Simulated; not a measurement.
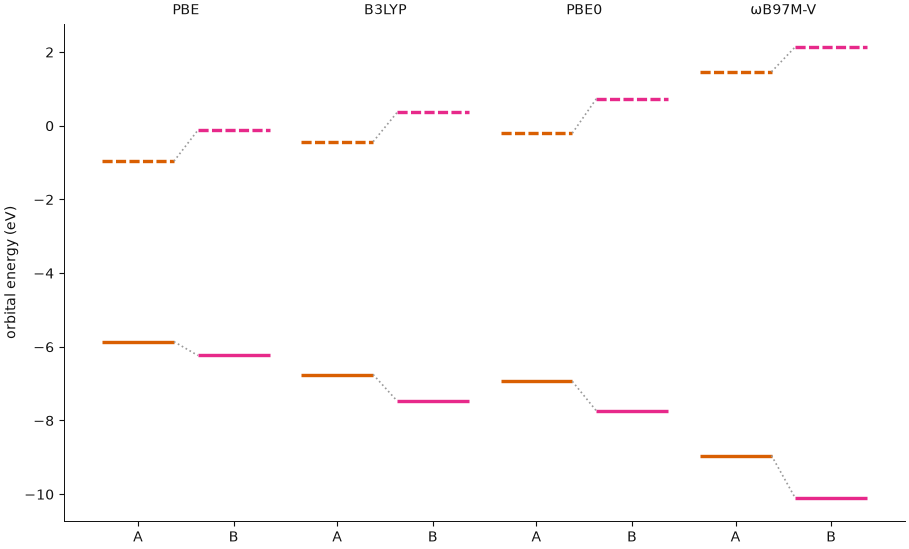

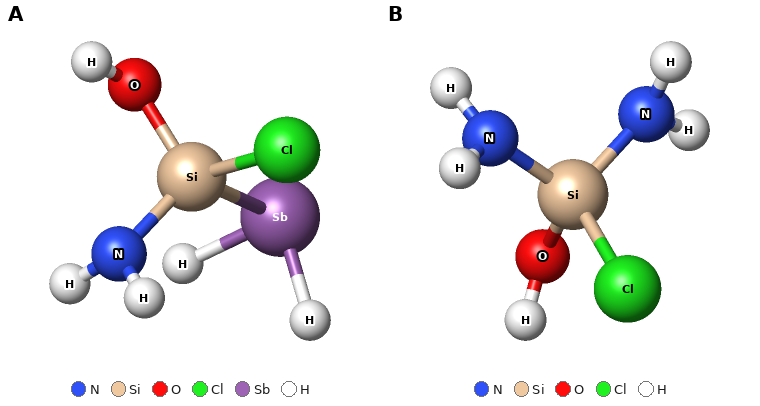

One change: A, SiSbNH₅OCl (SMILES N[Si@@](O)(Cl)[SbH2]), becomes B, SiN₂H₅OCl (SMILES N[Si](N)(O)Cl). SbH₂ on Si is replaced by NH₂. HOMO (solid) and LUMO (dashed) computed in def2-TZVPP at PBE0-D4/def2-TZVP geometries, both minima by their frequencies, gas phase. Empty levels above zero depend strongly on the basis.

What does the change do to HOMO and LUMO?

Answer. PBE: the HOMO falls by 0.37 eV, the LUMO rises by 0.84 eV, and the separation goes from 4.90 to 6.11 eV. B3LYP: the HOMO falls by 0.72 eV, the LUMO rises by 0.79 eV, and the separation goes from 6.32 to 7.83 eV. PBE0: the HOMO falls by 0.80 eV, the LUMO rises by 0.93 eV, and the separation goes from 6.74 to 8.46 eV. ωB97M-V: the HOMO falls by 1.16 eV, the LUMO rises by 0.68 eV, and the separation goes from 10.42 to 12.26 eV.

Do the functionals agree on the effect?

Answer. They agree on the direction for both levels; the HOMO shift lies between −1.16 and −0.37 eV and the LUMO shift between 0.68 and 0.93 eV, while the separations themselves differ by up to 6.1 eV between functionals.

Note: core potentials past krypton; spin-orbit coupling is left out, and with Sb it can shift these values.
